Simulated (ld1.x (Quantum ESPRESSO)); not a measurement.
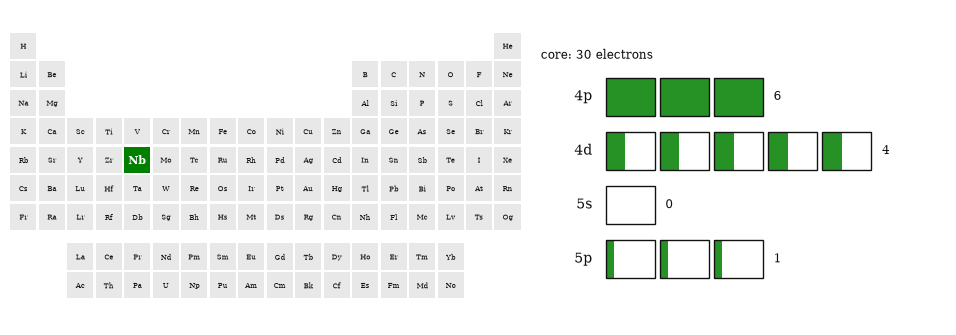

Left, the place of niobium in the periodic table; right, the valence shells of the reference configuration: a box for each of the 2l + 1 orbitals, shaded by the share of the shell that is filled, with the electron count at the right.

# Run report: Nb, pseudopotential generation (part 1 of 2)

System: niobium (Nb, Z = 41), core [Ar] 3d10 4s2, reference valence 4p6 4d4 5s0 5p1, valence charge 11.
Method: TM potential, LDA (PZ), fully relativistic, made with ld1.x (Quantum ESPRESSO) 7.5.

**Input file**
```
 &input
   title='Nb', zed=41., rel=2, dft='PZ', iswitch=3,
   config='[Kr] 4d4 5s0 5p1', rel_dist='average',
   nld=5, rlderiv=3.00, eminld=-5.0, emaxld=5.0, deld=0.02
 /
 &inputp
   pseudotype=2, tm=.true., lloc=2,
   nlcc=.true., new_core_ps=.true.,
   file_pseudopw='Nb.UPF', file_wfcaegen='ae.wfc', file_wfcncgen='nc.wfc', file_beta='beta', file_chi='chi'
 /
3
5S  1  0   0.00   0.00  2.55  2.55  0.0
4P  2  1   6.00   0.00  1.65  1.65  0.0
4D  3  2   4.00   0.00  2.75  2.75  0.0
 &test
   configts(1)='4p6 4d4 5s0 5p1'
 /
```

**Input of the test run**
```
 &input
   title='Nb', zed=41., rel=2, dft='PZ', iswitch=2,
   config='[Kr] 4d4 5s0 5p1', rel_dist='average'
 /
 &test
   file_pseudo='Nb.UPF', nconf=8,
   configts(1)='4p6 4d4 5s0 5p1',
   configts(2)='4p6 4d4 5s1 5p0',
   configts(3)='4p6 4d4 5s0 5p0',
   configts(4)='4p6 4d3 5s0 5p0',
   configts(5)='4p6 4d4 5s0.5 5p0',
   configts(6)='4p6 4d5 5s0 5p0',
   configts(7)='4p6 4d3 5s1 5p0',
   configts(8)='4p6 4d3 5s1 5p1'
 /
```

Hardware: 1 CPU thread, shared host.

Command:
```bash
ld1.x < Nb.in > Nb.out
```

**Log**
```
     Program LD1 v.7.5
     --------------------------- All-electron run ----------------------------

     Nb
     dirac relativistic calculation

     atomic number is 41.00
     dft =PZ   lsd =0 sic =0 latt =0  beta=0.20 tr2=1.0E-14
     Exchange-correlation= PZ
                           (   1   1   0   0   0   0   0)
     mesh =1227 r(mesh) = 100.62774 a.u. xmin = -7.00 dx = 0.01250
     1 Ry =  13.60569312 eV, c = 137.03599908

     n l j   nl                  e(Ry)          e(Ha)          e(eV)
     Spin orbit split results
     1 0 0.5 1S 1( 2.00)     -1379.8961      -689.9480    -18774.4423
     2 0 0.5 2S 1( 2.00)      -193.1005       -96.5502     -2627.2660
     2 1 0.5 2P 1( 2.00)      -177.3480       -88.6740     -2412.9429
     2 1 1.5 2P 1( 4.00)      -170.3204       -85.1602     -2317.3275
     3 0 0.5 3S 1( 2.00)       -32.2524       -16.1262      -438.8162
     3 1 0.5 3P 1( 2.00)       -26.3179       -13.1589      -358.0729
     3 1 1.5 3P 1( 4.00)       -25.1782       -12.5891      -342.5664
     4 0 0.5 4S 1( 2.00)        -4.3860        -2.1930       -59.6741
     4 1 0.5 4P 1( 2.00)        -2.7415        -1.3708       -37.3006
     4 1 1.5 4P 1( 4.00)        -2.5847        -1.2923       -35.1662
     3 2 1.5 3D 1( 4.00)       -14.6561        -7.3281      -199.4069
     3 2 2.5 3D 1( 6.00)       -14.4438        -7.2219      -196.5175
     4 2 1.5 4D 1( 1.60)        -0.3263        -0.1632        -4.4396
     4 2 2.5 4D 1( 2.40)        -0.3144        -0.1572        -4.2782
     5 0 0.5 5S 1( 0.00)        -0.3693        -0.1846        -5.0245
     5 1 0.5 5P 1( 0.33)        -0.1444        -0.0722        -1.9646
     5 1 1.5 5P 1( 0.67)        -0.1365        -0.0682        -1.8567
     Averaged results
     1 0     1S 1( 2.00)     -1379.8961      -689.9480    -18774.4423
     2 0     2S 1( 2.00)      -193.1005       -96.5502     -2627.2660
     2 1     2P 1( 6.00)      -172.6630       -86.3315     -2349.1993
     3 0     3S 1( 2.00)       -32.2524       -16.1262      -438.8162
     3 1     3P 1( 6.00)       -25.5581       -12.7790      -347.7352
     4 0     4S 1( 2.00)        -4.3860        -2.1930       -59.6741
     4 1     4P 1( 6.00)        -2.6370        -1.3185       -35.8777
     3 2     3D 1(10.00)       -14.5287        -7.2644      -197.6732
     4 2     4D 1( 4.00)        -0.3192        -0.1596        -4.3428
     5 0     5S 1( 0.00)        -0.3693        -0.1846        -5.0245
     5 1     5P 1( 1.00)        -0.1391        -0.0696        -1.8927

     final scf error:  5.4E-15 reached in  41 iterations

     Etot =   -7631.861135 Ry,   -3815.930567 Ha, -103836.760555 eV

     Ekin =    7897.769033 Ry,    3948.884517 Ha,  107454.621824 eV
     Encl =  -18435.645749 Ry,   -9217.822875 Ha, -250829.738585 eV
     Eh   =    3135.422911 Ry,    1567.711456 Ha,   42659.601938 eV
     Exc  =    -229.407330 Ry,    -114.703665 Ha,   -3121.245732 eV

     normalization and overlap integrals

     s(1S/1S) =  1.000000  <r> =   0.0361  <r2> =    0.0018  r(max) =   0.0235
     s(2S/2S) =  1.000000  <r> =   0.1579  <r2> =    0.0295  r(max) =   0.1335
     s(2P/2P) =  1.000000  <r> =   0.1347  <r2> =    0.0223  r(max) =   0.1040
     s(2P/2P) =  1.000000  <r> =   0.1392  <r2> =    0.0236  r(max) =   0.1080
     s(3S/3S) =  1.000000  <r> =   0.4439  <r2> =    0.2260  r(max) =   0.3961
     s(3P/3P) =  1.000000  <r> =   0.4392  <r2> =    0.2249  r(max) =   0.3815
     s(3P/3P) =  1.000000  <r> =   0.4498  <r2> =    0.2357  r(max) =   0.3912
     s(4S/4S) =  1.000000  <r> =   1.1579  <r2> =    1.5230  r(max) =   1.0242
     s(4P/4P) =  1.000000  <r> =   1.2807  <r2> =    1.8864  r(max) =   1.1040
     s(4P/4P) =  1.000000  <r> =   1.3131  <r2> =    1.9836  r(max) =   1.1319
     s(3D/3D) =  1.000000  <r> =   0.4313  <r2> =    0.2245  r(max) =   0.3325
     s(3D/3D) =  1.000000  <r> =   0.4348  <r2> =    0.2280  r(max) =   0.3367
     s(4D/4D) =  1.000000  <r> =   2.1345  <r2> =    5.7309  r(max) =   1.4902
     s(4D/4D) =  1.000000  <r> =   2.1649  <r2> =    5.9048  r(max) =   1.5090
     s(5S/5S) =  1.000000  <r> =   3.6052  <r2> =   14.9101  r(max) =   3.0009
     s(5P/5P) =  1.000000  <r> =   4.9804  <r2> =   28.9023  r(max) =   4.0005
     s(5P/5P) =  1.000000  <r> =   5.1217  <r2> =   30.5426  r(max) =   4.1018

     ------------------------ End of All-electron run ------------------------

     --------------------- Generating NC pseudopotential ---------------------

      Generating local pot.: lloc=2, j= 1.50, matching radius rcloc =   2.7500

      Generating local pot.: lloc=2, j= 2.50, matching radius rcloc =   2.7500

      Computing core charge for nlcc:

       r > 0.81 : true rho core
      Core charge pseudized with two Bessel functions
      Integrated core pseudo-charge :  14.54

     Fully relativistic calculation: |psi|^2

     Wfc 5S LC norm =  0.99997011 SC norm =  0.00002774 missing  0.00000215

     Wfc 4P LC norm =  0.99978214 SC norm =  0.00021782 missing  0.00000004

     Wfc 4P LC norm =  0.99979135 SC norm =  0.00020852 missing  0.00000013

      Wfc   5S  rcut= 2.551  Using Troullier-Martins method

      Wfc   4P  rcut= 1.668  Using Troullier-Martins method

      Wfc   4P  rcut= 1.668  Using Troullier-Martins method

     ------------------- End of pseudopotential generation -------------------

     --------------------------- All-electron run ----------------------------

     Nb
     dirac relativistic calculation

     atomic number is 41.00
     dft =PZ   lsd =0 sic =0 latt =0  beta=0.20 tr2=1.0E-14
     Exchange-correlation= PZ
                           (   1   1   0   0   0   0   0)
     mesh =1227 r(mesh) = 100.62774 a.u. xmin = -7.00 dx = 0.01250
     1 Ry =  13.60569312 eV, c = 137.03599908

     n l j   nl                  e(Ry)          e(Ha)          e(eV)
     Spin orbit split results
     1 0 0.5 1S 1( 2.00)     -1379.8961      -689.9480    -18774.4423
     2 0 0.5 2S 1( 2.00)      -193.1005       -96.5502     -2627.2660
     2 1 0.5 2P 1( 2.00)      -177.3480       -88.6740     -2412.9429
     2 1 1.5 2P 1( 4.00)      -170.3204       -85.1602     -2317.3275
     3 0 0.5 3S 1( 2.00)       -32.2524       -16.1262      -438.8162
     3 1 0.5 3P 1( 2.00)       -26.3179       -13.1589      -358.0729
     3 1 1.5 3P 1( 4.00)       -25.1782       -12.5891      -342.5664
     4 0 0.5 4S 1( 2.00)        -4.3860        -2.1930       -59.6741
     4 1 0.5 4P 1( 2.00)        -2.7415        -1.3708       -37.3006
     4 1 1.5 4P 1( 4.00)        -2.5847        -1.2923       -35.1662
     3 2 1.5 3D 1( 4.00)       -14.6561        -7.3281      -199.4069
     3 2 2.5 3D 1( 6.00)       -14.4438        -7.2219      -196.5175
     4 2 1.5 4D 1( 1.60)        -0.3263        -0.1632        -4.4396
     4 2 2.5 4D 1( 2.40)        -0.3144        -0.1572        -4.2782
     5 0 0.5 5S 1( 0.00)        -0.3693        -0.1846        -5.0245
     5 1 0.5 5P 1( 0.33)        -0.1444        -0.0722        -1.9646
     5 1 1.5 5P 1( 0.67)        -0.1365        -0.0682        -1.8567
     Averaged results
     1 0     1S 1( 2.00)     -1379.8961      -689.9480    -18774.4423
     2 0     2S 1( 2.00)      -193.1005       -96.5502     -2627.2660
     2 1     2P 1( 6.00)      -172.6630       -86.3315     -2349.1993
     3 0     3S 1( 2.00)       -32.2524       -16.1262      -438.8162
     3 1     3P 1( 6.00)       -25.5581       -12.7790      -347.7352
     4 0     4S 1( 2.00)        -4.3860        -2.1930       -59.6741
     4 1     4P 1( 6.00)        -2.6370        -1.3185       -35.8777
     3 2     3D 1(10.00)       -14.5287        -7.2644      -197.6732
     4 2     4D 1( 4.00)        -0.3192        -0.1596        -4.3428
     5 0     5S 1( 0.00)        -0.3693        -0.1846        -5.0245
     5 1     5P 1( 1.00)        -0.1391        -0.0696        -1.8927

     final scf error:  5.4E-15 reached in  41 iterations

     Etot =   -7631.861135 Ry,   -3815.930567 Ha, -103836.760555 eV

     Ekin =    7897.769033 Ry,    3948.884517 Ha,  107454.621824 eV
     Encl =  -18435.645749 Ry,   -9217.822875 Ha, -250829.738585 eV
     Eh   =    3135.422911 Ry,    1567.711456 Ha,   42659.601938 eV
     Exc  =    -229.407330 Ry,    -114.703665 Ha,   -3121.245732 eV

     normalization and overlap integrals

     s(1S/1S) =  1.000000  <r> =   0.0361  <r2> =    0.0018  r(max) =   0.0235
     s(2S/2S) =  1.000000  <r> =   0.1579  <r2> =    0.0295  r(max) =   0.1335
     s(2P/2P) =  1.000000  <r> =   0.1347  <r2> =    0.0223  r(max) =   0.1040
     s(2P/2P) =  1.000000  <r> =   0.1392  <r2> =    0.0236  r(max) =   0.1080
     s(3S/3S) =  1.000000  <r> =   0.4439  <r2> =    0.2260  r(max) =   0.3961
     s(3P/3P) =  1.000000  <r> =   0.4392  <r2> =    0.2249  r(max) =   0.3815
     s(3P/3P) =  1.000000  <r> =   0.4498  <r2> =    0.2357  r(max) =   0.3912
     s(4S/4S) =  1.000000  <r> =   1.1579  <r2> =    1.5230  r(max) =   1.0242
     s(4P/4P) =  1.000000  <r> =   1.2807  <r2> =    1.8864  r(max) =   1.1040
     s(4P/4P) =  1.000000  <r> =   1.3131  <r2> =    1.9836  r(max) =   1.1319
     s(3D/3D) =  1.000000  <r> =   0.4313  <r2> =    0.2245  r(max) =   0.3325
     s(3D/3D) =  1.000000  <r> =   0.4348  <r2> =    0.2280  r(max) =   0.3367
     s(4D/4D) =  1.000000  <r> =   2.1345  <r2> =    5.7309  r(max) =   1.4902
     s(4D/4D) =  1.000000  <r> =   2.1649  <r2> =    5.9048  r(max) =   1.5090
     s(5S/5S) =  1.000000  <r> =   3.6052  <r2> =   14.9101  r(max) =   3.0009
     s(5P/5P) =  1.000000  <r> =   4.9804  <r2> =   28.9023  r(max) =   4.0005
     s(5P/5P) =  1.000000  <r> =   5.1217  <r2> =   30.5426  r(max) =   4.1018

     ------------------------ End of All-electron run ------------------------

     Computing logarithmic derivative in   2.98231

       Warning: n=2, l=1 expected 0 nodes, found 1
       Setting wfc to zero for this iteration
       (This warning will only be printed once per wavefunction)

     Computing logarithmic derivative in   2.98231
     Computing the partial wave expansion
     R is outside the sphere for l=    0 j= 0.50
     R is outside the sphere for l=    1 j= 0.50
     R is outside the sphere for l=    1 j= 1.50
       no projector for channel:   2
       no projector for channel:   2

     ---------------------- Testing the pseudopotential ----------------------

     Nb
     dirac relativistic calculation

     atomic number is 41.00   valence charge is 11.00
     dft =PZ   lsd =0 sic =0 latt =0  beta=0.20 tr2=1.0E-14
     mesh =1227 r(mesh) = 100.62774 xmin = -7.00 dx = 0.01250

     n l  j  nl             e AE (Ry)       e PS (Ry)    De AE-PS (Ry)
     2 1 0.5 4P   1( 2.00)       -2.74154       -2.74155        0.00000
     2 1 1.5 4P   1( 4.00)       -2.58467       -2.58468        0.00001
     3 2 1.5 4D   1( 1.60)       -0.32631       -0.31914       -0.00717  !
     3 2 2.5 4D   1( 2.40)       -0.31444       -0.31914        0.00470
     1 0 0.5 5S   1( 0.00)       -0.36929       -0.36929        0.00000
     3 1 0.5 5P   1( 0.33)       -0.14440       -0.14156       -0.00284
     3 1 1.5 5P   1( 0.67)       -0.13646       -0.13372       -0.00274

     eps = 6.1E-15  iter = 15

     Etot =   -7631.861135 Ry,   -3815.930567 Ha, -103836.760555 eV
     Etotps =  -114.096022 Ry,     -57.048011 Ha,   -1552.355461 eV

     Ekin =      31.960520 Ry,      15.980260 Ha,     434.845032 eV
     Encl =    -157.657255 Ry,     -78.828627 Ha,   -2145.036229 eV
     Ehrt =      60.898379 Ry,      30.449190 Ha,     828.564658 eV
     Ecxc =     -51.085993 Ry,     -25.542996 Ha,    -695.060342 eV
     (Ecc =     -37.945594 Ry,     -18.972797 Ha,    -516.276110 eV)
     Epseu=       1.788326 Ry,       0.894163 Ha,      24.331419 eV

     ---------------------- End of pseudopotential test ----------------------
```

**Output of the test run (extracts)**
```
     ---------------------- Testing the pseudopotential ----------------------

     Nb
     dirac relativistic calculation

     atomic number is 41.00   valence charge is 11.00
     dft =PZ   lsd =0 sic =0 latt =0  beta=0.20 tr2=1.0E-14
     mesh =1227 r(mesh) = 100.62774 xmin = -7.00 dx = 0.01250

     n l  j  nl             e AE (Ry)       e PS (Ry)    De AE-PS (Ry)
     2 1 0.5 4P   1( 2.00)       -2.74154       -2.74155        0.00000
     2 1 1.5 4P   1( 4.00)       -2.58467       -2.58468        0.00001
     3 2 1.5 4D   1( 1.60)       -0.32631       -0.31914       -0.00717  !
     3 2 2.5 4D   1( 2.40)       -0.31444       -0.31914        0.00470
     1 0 0.5 5S   1( 0.00)       -0.36929       -0.36929        0.00000
     3 1 0.5 5P   1( 0.33)       -0.14440       -0.14156       -0.00284
     3 1 1.5 5P   1( 0.67)       -0.13646       -0.13372       -0.00274

     eps = 6.2E-15  iter = 15

     Etot =   -7631.861135 Ry,   -3815.930567 Ha, -103836.760555 eV
     Etotps =  -114.096022 Ry,     -57.048011 Ha,   -1552.355463 eV

     Ekin =      31.960520 Ry,      15.980260 Ha,     434.845031 eV
     Encl =    -157.657255 Ry,     -78.828627 Ha,   -2145.036229 eV
     Ehrt =      60.898379 Ry,      30.449190 Ha,     828.564658 eV
     Ecxc =     -51.085993 Ry,     -25.542996 Ha,    -695.060342 eV
     (Ecc =     -37.945594 Ry,     -18.972797 Ha,    -516.276110 eV)
     Epseu=       1.788326 Ry,       0.894163 Ha,      24.331419 eV

     ---------------------- End of pseudopotential test ----------------------

     ---------------------- Testing the pseudopotential ----------------------

     Nb
     dirac relativistic calculation

     atomic number is 41.00   valence charge is 11.00
     dft =PZ   lsd =0 sic =0 latt =0  beta=0.20 tr2=1.0E-14
     mesh =1227 r(mesh) = 100.62774 xmin = -7.00 dx = 0.01250

     n l  j  nl             e AE (Ry)       e PS (Ry)    De AE-PS (Ry)
     2 1 0.5 4P   1( 2.00)       -2.64994       -2.65640        0.00646  !
     2 1 1.5 4P   1( 4.00)       -2.49298       -2.49910        0.00612  !
     3 2 1.5 4D   1( 1.60)       -0.24297       -0.23764       -0.00533  !
     3 2 2.5 4D   1( 2.40)       -0.23152       -0.23764        0.00612  !
     1 0 0.5 5S   1( 1.00)       -0.30882       -0.30946        0.00063
     3 1 0.5 5P   1( 0.00)       -0.09489       -0.09872        0.00383
     3 1 1.5 5P   1( 0.00)       -0.08777       -0.09223        0.00447

     eps = 3.5E-15  iter = 15

     Etot =   -7632.085018 Ry,   -3816.042509 Ha, -103839.806644 eV
     Etotps =  -114.320160 Ry,     -57.160080 Ha,   -1555.405008 eV
     dEtot_ae =      -0.223883 Ry
     dEtot_ps =      -0.224137 Ry,   Delta E=       0.000254 Ry

     Ekin =      31.403978 Ry,      15.701989 Ha,     427.272883 eV
     Encl =    -158.489162 Ry,     -79.244581 Ha,   -2156.354900 eV
     Ehrt =      61.815390 Ry,      30.907695 Ha,     841.041232 eV
     Ecxc =     -51.146490 Ry,     -25.573245 Ha,    -695.883446 eV
     (Ecc =     -37.945594 Ry,     -18.972797 Ha,    -516.276110 eV)
     Epseu=       2.096124 Ry,       1.048062 Ha,      28.519222 eV

     ---------------------- End of pseudopotential test ----------------------

     ---------------------- Testing the pseudopotential ----------------------

     Nb
     dirac relativistic calculation

     atomic number is 41.00   valence charge is 11.00
     dft =PZ   lsd =0 sic =0 latt =0  beta=0.20 tr2=1.0E-14
     mesh =1227 r(mesh) = 100.62774 xmin = -7.00 dx = 0.01250

     n l  j  nl             e AE (Ry)       e PS (Ry)    De AE-PS (Ry)
     2 1 0.5 4P   1( 2.00)       -3.12931       -3.13923        0.00992  !
     2 1 1.5 4P   1( 4.00)       -2.97275       -2.98246        0.00971  !
     3 2 1.5 4D   1( 1.60)       -0.70939       -0.71088        0.00149
     3 2 2.5 4D   1( 2.40)       -0.69705       -0.71088        0.01384  !
     1 0 0.5 5S   1( 0.00)       -0.71532       -0.73123        0.01592  !
     3 1 0.5 5P   1( 0.00)       -0.44353       -0.46577        0.02223  !
     3 1 1.5 5P   1( 0.00)       -0.43076       -0.45408        0.02333  !

     eps = 6.5E-16  iter = 12

     Etot =   -7631.576647 Ry,   -3815.788324 Ha, -103832.889908 eV
     Etotps =  -113.804482 Ry,     -56.902241 Ha,   -1548.388863 eV
     dEtot_ae =       0.284487 Ry
     dEtot_ps =       0.291540 Ry,   Delta E=      -0.007052 Ry

     Ekin =      31.871709 Ry,      15.935855 Ha,     433.636698 eV
     Encl =    -153.376018 Ry,     -76.688009 Ha,   -2086.787036 eV
     Ehrt =      56.750952 Ry,      28.375476 Ha,     772.136038 eV
     Ecxc =     -50.825757 Ry,     -25.412879 Ha,    -691.519656 eV
     (Ecc =     -37.945594 Ry,     -18.972797 Ha,    -516.276110 eV)
     Epseu=       1.774632 Ry,       0.887316 Ha,      24.145092 eV

     ---------------------- End of pseudopotential test ----------------------

     ---------------------- Testing the pseudopotential ----------------------

     Nb
     dirac relativistic calculation

     atomic number is 41.00   valence charge is 11.00
     dft =PZ   lsd =0 sic =0 latt =0  beta=0.20 tr2=1.0E-14
     mesh =1227 r(mesh) = 100.62774 xmin = -7.00 dx = 0.01250

     n l  j  nl             e AE (Ry)       e PS (Ry)    De AE-PS (Ry)
     2 1 0.5 4P   1( 2.00)       -3.93062       -3.94176        0.01114  !
     2 1 1.5 4P   1( 4.00)       -3.77118       -3.78221        0.01103  !
     3 2 1.5 4D   1( 1.20)       -1.42907       -1.42983        0.00076
     3 2 2.5 4D   1( 1.80)       -1.41428       -1.42983        0.01555  !
     1 0 0.5 5S   1( 0.00)       -1.26396       -1.28824        0.02428  !
     3 1 0.5 5P   1( 0.00)       -0.92052       -0.95531        0.03478  !
     3 1 1.5 5P   1( 0.00)       -0.90021       -0.93625        0.03604  !

     eps = 9.5E-15  iter =  9

     Etot =   -7630.527423 Ry,   -3815.263711 Ha, -103818.614479 eV
     Etotps =  -112.745676 Ry,     -56.372838 Ha,   -1533.983070 eV
     dEtot_ae =       1.333712 Ry
     dEtot_ps =       1.350346 Ry,   Delta E=      -0.016634 Ry

     Ekin =      30.487999 Ry,      15.244000 Ha,     414.810363 eV
     Encl =    -144.171419 Ry,     -72.085710 Ha,   -1961.552089 eV
     Ehrt =      49.263624 Ry,      24.631812 Ha,     670.265755 eV
     Ecxc =     -50.129284 Ry,     -25.064642 Ha,    -682.043659 eV
     (Ecc =     -37.945594 Ry,     -18.972797 Ha,    -516.276110 eV)
     Epseu=       1.803404 Ry,       0.901702 Ha,      24.536560 eV

     ---------------------- End of pseudopotential test ----------------------

     ---------------------- Testing the pseudopotential ----------------------

     Nb
     dirac relativistic calculation

     atomic number is 41.00   valence charge is 11.00
     dft =PZ   lsd =0 sic =0 latt =0  beta=0.20 tr2=1.0E-14
     mesh =1227 r(mesh) = 100.62774 xmin = -7.00 dx = 0.01250

     n l  j  nl             e AE (Ry)       e PS (Ry)    De AE-PS (Ry)
     2 1 0.5 4P   1( 2.00)       -2.87807       -2.88632        0.00825  !
     2 1 1.5 4P   1( 4.00)       -2.72135       -2.72931        0.00797  !
     3 2 1.5 4D   1( 1.60)       -0.46634       -0.46416       -0.00218
     3 2 2.5 4D   1( 2.40)       -0.45448       -0.46416        0.00968  !
     1 0 0.5 5S   1( 0.50)       -0.50650       -0.51335        0.00685  !
     3 1 0.5 5P   1( 0.00)       -0.26306       -0.27387        0.01080  !
     3 1 1.5 5P   1( 0.00)       -0.25312       -0.26471        0.01159  !

     eps = 3.6E-15  iter = 15

     Etot =   -7631.881782 Ry,   -3815.940891 Ha, -103837.041476 eV
     Etotps =  -114.115124 Ry,     -57.057562 Ha,   -1552.615353 eV
     dEtot_ae =      -0.020647 Ry
     dEtot_ps =      -0.019102 Ry,   Delta E=      -0.001546 Ry

     Ekin =      31.635676 Ry,      15.817838 Ha,     430.425302 eV
     Encl =    -156.058211 Ry,     -78.029106 Ha,   -2123.280131 eV
     Ehrt =      59.344320 Ry,      29.672160 Ha,     807.420610 eV
     Ecxc =     -50.991585 Ry,     -25.495793 Ha,    -693.775859 eV
     (Ecc =     -37.945594 Ry,     -18.972797 Ha,    -516.276110 eV)
     Epseu=       1.954676 Ry,       0.977338 Ha,      26.594726 eV

     ---------------------- End of pseudopotential test ----------------------
```

(Continued in part 2.) Outcome of the run: generated, with a ghost state; no spin-orbit splitting in 4d; ld1.x warns of wrong node counts.

Run time: the run behind this needed 2.2 s of wall time on one thread (processor not recorded).
